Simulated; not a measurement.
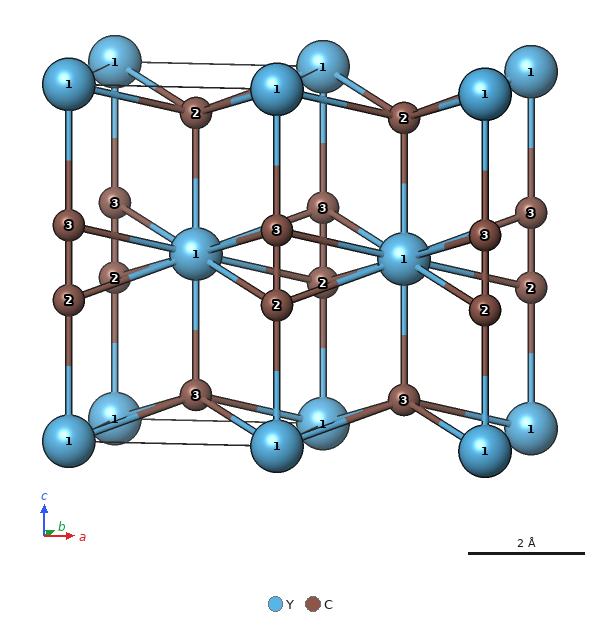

Figure 1. The structure (ball-and-stick view of the cell 2 times as large as that of the calculation, set on its symmetry axes, repeated 2 × 1 × 1, seen slightly off an axis; atoms are numbered from 1 in the order of the input). Near neighbours in the crystal (not all of them lie inside the picture): Y has 10 C at 2.45 to 2.68 Å; C has 1 C at 1.30 Å and 5 Y at 2.45 to 2.68 Å.

Run report: YC2, single-point calculation

- system: YC2 (I4/mmm, 3 atoms in the cell)
- method: DFT PBE, scalar-relativistic, plane waves, PAW, spin-polarised

The structure was built on a prototype by a generator; it need not be a known phase. It belongs to a series of runs on one base structure; here: the structure that the rattled CaCl2 type (Pnnm, No. 58) fell into. Figures and captions count atoms from 1; the log counts them from 0 in places.

### What the program printed
```
Engine: dft, aarch64-unknown-linux-gnu
Pseudopotentials: kind: paw
Pseudopotential: Y, paw, valence charge 11, recommended cutoff 420 eV (normal), Y.paw
Pseudopotential: C, paw, valence charge 4, recommended cutoff 420 eV (normal), C.paw
Functional definition: PBE
  parameter kappa = 0.804
  parameter beta = 0.06672455060314922
  exchange = pbe_x(kappa = kappa, mu = beta*pi^2/3)
  correlation = pbe_c(beta = beta)
Crystal: 3 atoms, lattice volume = 41.846 Å³
Basis set: ecut = 420 eV, 815 PW (Γ), exchange–correlation on 60×60×60 points (8 copies of the dense FFT grid, shifted against one another)
Bands: 15, of which v1, the nominal top of the filled ones, is band 10 counted from 1 (9 counted from 0)
Symmetry: 16 space group operations
Space group: I4/mmm (ITA 139), of the structure as read, at distance tolerance 3.5e-5 Å
Magnetic group: BNS 139.531 (UNI 1191), of the structure as read, at distance tolerance 3.5e-5 Å
k-points: 59 of 512
Non-local potential: Y, projectors of the file, l = 0: 3, l = 1: 2, l = 2: 2, l = 3: 1
Non-local potential: C, projectors of the file, l = 0: 2, l = 1: 2, l = 2: 1
PAW form: soft (Blöchl's): semilocal exchange-correlation on the pseudo side does not see the compensation charge
PAW one-centre angular grid: Y, 590 points (default); XC on 64 Gauss nodes
PAW one-centre angular grid: C, 110 points (default); XC on 64 Gauss nodes
Initial density: superposition of atomic densities (chi_scale 0.1, normalization cell, long waves kept (reshape's long-wave potential 0.00 eV rms))
Starting moments: Σ|m| = 2 μB on 2 of 3 sites
Initial wavefunctions: pseudopotential atomic-orbital guess
Functional: x = pbe(κ = 0.804, μ = 0.2195149727645171), c = pbe(β = 0.06672455060314922)
SCF iter   1: F=—  HF=-4351.526803 eV  |F-HF|=—  |Δ(HF+E_count)|=         —  Δρ=7.26e-2 (↑3.41e-2 ↓7.26e-2)  dr2=3.10e0  dr2_m=5.79e-1  M=0.262 μB ∫|m|=0.331 μB  β_m=0.30  ethr=3.10e-3  ⟨swp⟩=5.2  Hψ=8120  notcnv=0
preconditioner: auto → Kerker (q_TF=auto, 2.392 Å⁻¹)  [metal: Δε(μ)=0.021 eV  Ē_g=16.357 eV  σ=0.100 eV  W_gap=0.12  n_scr=10 (ndim 8)  ℏωp=23.7 eV  f_vac=0.000  D(μ)=0.93/eV (n_scr^D=8)]
spin=Collinear: Kerker preconditioning applied to the charge; magnetization (m = ρ↑ − ρ↓) channel mixes plain (no charge-response kernel on spin).
SCF iter   2: F=—  HF=-4351.314130 eV  |F-HF|=—  |Δ(HF+E_count)|=   2.13e-1  Δρ=5.13e-2 (↑2.65e-2 ↓5.13e-2)  dr2=1.44e0  dr2_m=3.22e-1  M=0.165 μB ∫|m|=0.226 μB  β_m=0.30  ethr=3.10e-3  ⟨swp⟩=2.2  Hψ=3296  notcnv=0  defer=99
SCF iter   3: F=—  HF=-4351.044998 eV  |F-HF|=—  |Δ(HF+E_count)|=   2.69e-1  Δρ=2.45e-2 (↑2.45e-2 ↓2.07e-2)  dr2=6.62e-2  dr2_m=1.75e-1  M=0.117 μB ∫|m|=0.174 μB  β_m=0.30  ethr=3.10e-3  ⟨swp⟩=2.1  Hψ=2894  notcnv=0  defer=100
SCF iter   4: F=—  HF=-4351.114211 eV  |F-HF|=—  |Δ(HF+E_count)|=   6.92e-2  Δρ=1.66e-2 (↑1.57e-2 ↓1.66e-2)  dr2=1.62e-2  dr2_m=9.61e-2  M=0.086 μB ∫|m|=0.133 μB  β_m=0.30  ethr=3.49e-4  ⟨swp⟩=1.5  Hψ=2807  notcnv=0  defer=111
SCF iter   5: F=—  HF=-4351.153769 eV  |F-HF|=—  |Δ(HF+E_count)|=   3.96e-2  Δρ=1.19e-2 (↑1.18e-2 ↓1.19e-2)  dr2=2.05e-3  dr2_m=5.28e-2  M=0.065 μB ∫|m|=0.103 μB  β_m=0.30  ethr=8.54e-5  ⟨swp⟩=2.2  Hψ=2396  notcnv=0  defer=111
SCF iter   6: F=—  HF=-4351.175507 eV  |F-HF|=—  |Δ(HF+E_count)|=   2.17e-2  Δρ=8.89e-3 (↑8.60e-3 ↓8.89e-3)  dr2=1.99e-4  dr2_m=2.93e-2  M=0.050 μB ∫|m|=0.081 μB  β_m=0.30  ethr=1.08e-5  ⟨swp⟩=2.0  Hψ=2287  notcnv=0  defer=111
SCF iter   7: F=—  HF=-4351.187305 eV  |F-HF|=—  |Δ(HF+E_count)|=   1.18e-2  Δρ=6.55e-3 (↑6.55e-3 ↓6.55e-3)  dr2=2.80e-5  dr2_m=1.64e-2  M=0.039 μB ∫|m|=0.063 μB  β_m=0.30  ethr=1.05e-6  ⟨swp⟩=2.5  Hψ=2686  notcnv=0  defer=111
Mixer restart at iter 7: flushing history
spin-set hold released at iteration 7 (site moments contracting): the magnetisation degrees of freedom join the quasi-Newton model from the next iteration; the mixer history was flushed
SCF iter   8: F=—  HF=-4351.193888 eV  |F-HF|=—  |Δ(HF+E_count)|=   6.58e-3  Δρ=4.93e-3 (↑4.92e-3 ↓4.93e-3)  dr2=1.66e-5  dr2_m=9.29e-3  M=0.029 μB ∫|m|=0.050 μB  β_m=0.65  ethr=1.47e-7  ⟨swp⟩=3.7  Hψ=3321  notcnv=0  defer=113
SCF iter   9: F=—  HF=-4351.202526 eV  |F-HF|=—  |Δ(HF+E_count)|=   8.64e-3  Δρ=2.62e-4 (↑2.57e-4 ↓2.62e-4)  dr2=6.00e-7  dr2_m=2.57e-5  M=-0.000 μB ∫|m|=0.005 μB  β_m=0.82  ethr=8.73e-8  ⟨swp⟩=4.0  Hψ=3683  notcnv=0  defer=113
SCF iter  10: F=—  HF=-4351.202578 eV  |F-HF|=—  |Δ(HF+E_count)|=   5.21e-5  Δρ=8.24e-5 (↑7.67e-5 ↓8.24e-5)  dr2=1.45e-7  dr2_m=2.40e-6  M=-0.000 μB ∫|m|=0.002 μB  β_m=0.91  ethr=3.16e-9  ⟨swp⟩=3.0  Hψ=3431  notcnv=0  defer=119
iter 11 did not close the SCF: its close was put off for a magnetic moment that had not settled (scf_convergence_deferred on its scf_iter line)
SCF iter  11: F=-4351.202584 eV  HF=-4351.202584 eV  |F-HF|=6.55e-8  |Δ(HF+E_count)|=   5.89e-6  Δρ=7.77e-6 (↑6.11e-6 ↓7.77e-6)  dr2=1.21e-8  dr2_m=1.64e-8  M=-0.000 μB ∫|m|=0.000 μB  β_m=0.96  ethr=5.26e-10  ⟨swp⟩=9.7  Hψ=9732  notcnv=0
iter 12 did not close the SCF: its close was put off for a magnetic moment that had not settled (scf_convergence_deferred on its scf_iter line)
SCF iter  12: F=-4351.202584 eV  HF=-4351.202584 eV  |F-HF|=1.77e-9  |Δ(HF+E_count)|=   9.91e-8  Δρ=1.72e-6 (↑1.02e-6 ↓1.72e-6)  dr2=1.80e-9  dr2_m=4.87e-10  M=-0.000 μB ∫|m|=0.000 μB  β_m=0.98  ethr=6.36e-11  ⟨swp⟩=2.0  Hψ=5750  notcnv=0
SCF iter  13: F=-4351.202584 eV  HF=-4351.202584 eV  |F-HF|=4.00e-11  |Δ(HF+E_count)|=   3.25e-9  Δρ=2.61e-7 (↑2.61e-7 ↓2.58e-7)  dr2=7.64e-11  dr2_m=1.31e-11  M=-0.000 μB ∫|m|=0.000 μB  ethr=9.46e-12  ⟨swp⟩=1.2  Hψ=5040  notcnv=0
WARN: the starting moments were not kept: the SCF closed with an absolute magnetisation of 4.0e-6 μB, where they sum to 2 μB in size (2 sites). That is at most 0.1 of that sum. Measured as dr2_m measures the in/out step, that magnetisation stands 1.7e-12 eV from none, at or under the dr2_threshold of 1.0e-7 eV: it is no larger than a step whose dr2_m would equal this threshold. The system may hold no moment; this SCF shows only that its start led to no more than that. To try another start: raise the starting moments (crystal.atoms[].spin, magnetization.per_species, magnetization.initial_magnetization, or on a non-collinear deck that types none of these the spinor_matrix: blocks that start its atoms; where the total moment is fixed, keep their sum and leave initial_magnetization as it is; typed ones take the place of any that the run laid by itself, positive ones on a crystal's lanthanoids without a Hubbard term where scf.initial_density.shell_occupations: [] is typed) or, if the notice of its spin-set hold's release reads "site moments contracting" or "site moments show no strong build", lengthen the hold (scf.mixing.spin_hold: { on: { confirm: 4 } }). Each may lead to a state that holds a moment. A second SCF, from the converged charge density, with the starting moments and any scf.initial_density.shell_occupations laid on it anew, would have followed, and was not run: the deck does not ask for one (magnetization.retry_lost_moments is false, the default). To let it run, set magnetization.retry_lost_moments: true and run the deck again, where that key's refused combinations let it; where memory then withholds it, that run's warning says so.
SCF 1 converged in 13 iterations: F = -4351.202584 eV  dr2 = 7.64e-11
  greatest PAW one-centre occupation: 0.993 electrons in one spin orbital (limit 2), on the Y atom at site 0 (counted from 0), in its partial waves of l = 0
```

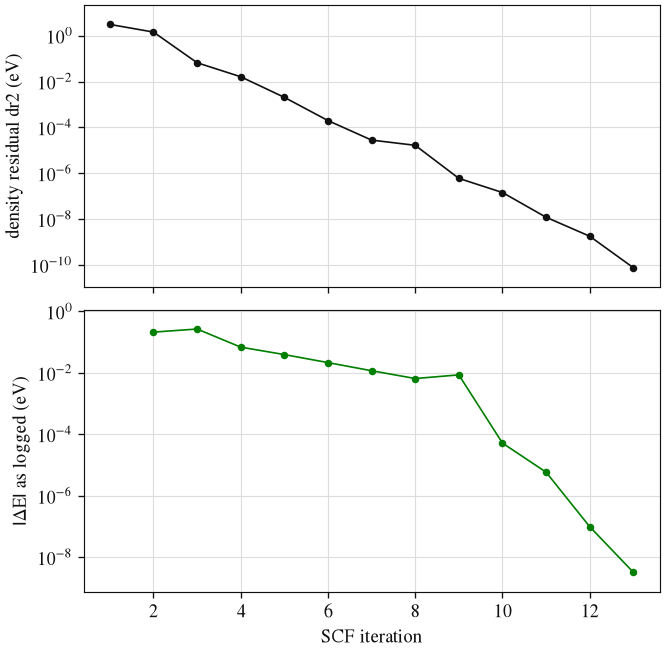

Figure 2. Convergence of the self-consistent field: density residual dr2 and size of the energy change against the SCF iteration. The residual falls at every step.

```
SCF converged after 13 iterations
Magnetization: -0.0000 μB (9.5000 up, 9.5000 down)
Absolute magnetization: 0.0000 μB (∫|ρ↑−ρ↓|, with the PAW one-centre terms)
Spin contamination: 0.0000 ħ² per cell (⟨S²⟩ above its minimum at these occupations)
Per-site moments (μB) at R_I (Å): [(1.4730914803647707e-7, 1.0091615730606889), (-3.403018001703841e-7, 0.5363481813286223), (-3.403018001733845e-7, 0.5363481813286223)]
Free energy (F): -4351.202584 eV
Harris-Foulkes:  -4351.202584 eV  (|F-HF|=4.00e-11)
Internal energy: -4351.198631 eV  (E = F + TS)
E sigma→0 (E₀):  -4351.200608 eV
Entropy (-TS):   -0.003953 eV (-1.318 meV/atom)
Fermi energy:    10.888693 eV
--- Per-component energies (eV) ---
  E_band       = -84.771647
  E_kinetic    = 480.719509
  E_local      = -713.136697  (includes V_loc(G=0)·N_el)
  E_nonlocal   = 104.944580
  E_hartree    = 213.300794
  E_xc         = -269.821900
  E_vxc        = -318.550181  (∫ρ·V_xc dr)
  E_paw        = -3022.904594  (= ΣΔE_a)
  E_vpaw       = -65.350462  (= ΣTr[D̂ρ^β])
  E_aug_tail   = 0.000017  (compensation charges beyond the density's cutoff)
  E_ewald      = -1144.300341
  E_smearing   = -0.003953  (= −TS)
  E_closure    = 0.000000  (closes the sum)
  Σ components = -4351.202584   (vs F -4351.202584, Δ=0.00e0)
--- Forces (eV/Å), atoms counted from 1 ---
  atom   1  Y      0.00000000     0.00000000     0.00000000
  atom   2  C      0.00000000     0.00000000    -0.04025507
  atom   3  C     -0.00000000     0.00000000     0.04025507
  max |Σ_I F_I| component: 1.39e-17 eV/Å
--- Stress (GPa, compression-positive) ---
        0.219833       0.000000       0.000000
        0.000000       0.219833       0.000000
        0.000000      -0.000000      -0.139019
  P = ⅓ Tr σ = 0.1002 GPa (1.002 kbar)
--- Band table (eV; the first three rows and the last of 118) ---
  k-point 0 ↑: bands = ["-31.7511", "-11.7270", "-11.7270", "-11.5309", "-4.6661", "5.1469", "6.0529", "7.6358", "7.6358", "10.4023", "10.4023", "11.3695", "13.3957", "13.8503", "18.7143"]
  k-point 1 ↑: bands = ["-31.7440", "-11.8047", "-11.7599", "-11.5433", "-4.4676", "5.1447", "5.7873", "6.8830", "7.4201", "9.9287", "11.2658", "12.1518", "13.7695", "15.2692", "17.6532"]
  k-point 2 ↑: bands = ["-31.7269", "-11.9475", "-11.8389", "-11.5737", "-4.1797", "4.9895", "5.4200", "6.5357", "7.1591", "9.0384", "13.2902", "13.8828", "14.2919", "15.6558", "17.7276"]
  k-point 58 ↓: bands = ["-31.7287", "-11.8342", "-11.7936", "-11.7936", "-4.3144", "3.7077", "6.9473", "6.9473", "8.1317", "10.0967", "14.4755", "14.8513", "14.8513", "14.9842", "16.1020"]
--- Löwdin populations: 3 sites ---
  site symbol       q [e]    m [muB]
     0      Y     10.1959     0.0000
     1      C      4.3716    -0.0000
     2      C      4.3716    -0.0000
  spilling = 0.003203 (of n_electrons = 19.000000)
```

### File populations.tsv
```
# site	symbol	l	j	q_up	q_dn
# orbitals = lowdin
# n_electrons = 19.000000
# spilling = 0.003203
0	Y	0_4S	-	0.981712	0.981712
0	Y	0_5S	-	0.181701	0.181701
0	Y	1_4P	-	2.990281	2.990281
0	Y	2_4D	-	0.944243	0.944243
1	C	0_2S	-	0.610413	0.610413
1	C	1_2P	-	1.575404	1.575405
2	C	0_2S	-	0.610413	0.610413
2	C	1_2P	-	1.575404	1.575405
```

The run was set up as follows.

### The input
```yaml
crystal:
  lattice:
    - [-1.8380366598, 1.8380366598, 3.096571306]
    - [1.8380366598, -1.8380366598, 3.096571306]
    - [1.8380366598, 1.8380366598, -3.096571306]
  atoms:
    - { symbol: "Y", position: [0.0, 0.0, 0.0] }
    - { symbol: C, position: [0.3950259911, 0.3950259911, 0.0], spin: 1.0 }
    - { symbol: C, position: [0.6049740089, 0.6049740089, 0.0], spin: 1.0 }
basis:
  ecutwfc: 420
kpoints:
  mp_grid: { grid: [8, 8, 8] }
hamiltonian:
  xc: pbe
scf:
  occupations: { method: gaussian, width: 0.1 }
  lower_state_search: "off"
output:
  forces: true
  stress: true
  eigenvalues: true
  populations: true
magnetization:
  spin_polarized: true
```

Run as:
```bash
dft run input.yaml --threads 1 --pin off --max-ram 2560MiB --backend cpu --events-out ev --progress --plain --runs-dir out
```

### Summary

| quantity | value |
| --- | --- |
| outcome | converged |
| space group (tolerance 0.01 Å) | I4/mmm (139) |
| electrons treated | 19 |
| free energy | −4351.2026 eV |
| Fermi energy | 10.889 eV |
| gap on the k-point mesh | none (metallic) |
| net moment of the cell | 0.00 μB |
| integrated absolute moment | 0.00 μB |
| pressure | 0.10 GPa |
| largest force (length of the vector) | 0.040 eV/Å |
| hardware | 1 thread of Arm Neoverse V2, 24 GiB of memory available, shared host |
| wall time | 7.2 s |
| peak memory | 0.34 GiB |

### Notes

The program warns: some starting moments were not kept.
